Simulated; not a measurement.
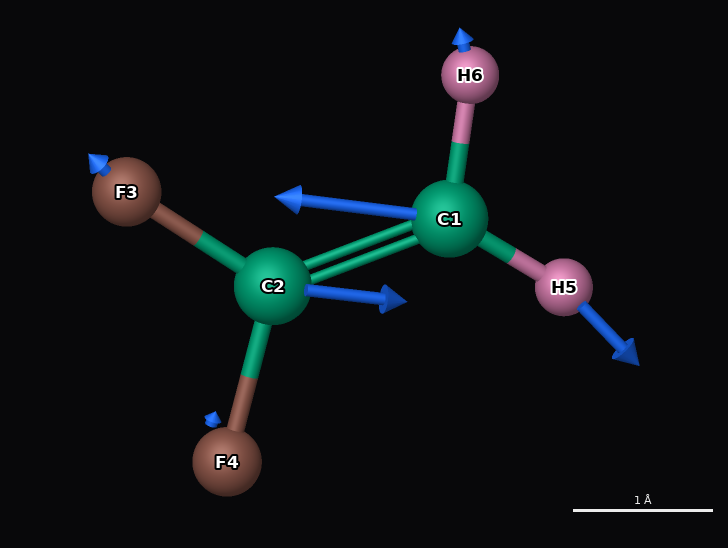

Arrows show the forces on the atoms, 0.2 Å of arrow for 1 eV/Å; forces under a tenth of the largest aren't drawn. Level of theory: HSE06 (plane-wave form)-D4/def2-TZVPP.

On which atom is the force largest, and how large is it?

On C1: 5.28 eV/Å.

List the force components in the frame of the picture (x right, y up, z towards the viewer), in eV/Å.

```
atom     Fx     Fy     Fz
  C1  −5.11   0.64   1.15
  C2   3.67  −0.43  −1.19
  F3  −0.66   0.66   0.42
  F4   0.18   0.49   0.19
  H5   2.11  −2.19  −0.80
  H6  −0.18   0.83   0.22
```

Run time: the run behind this (6 atoms in its input) took 0.95 s on 4 threads (processor not recorded). The program was a development build.
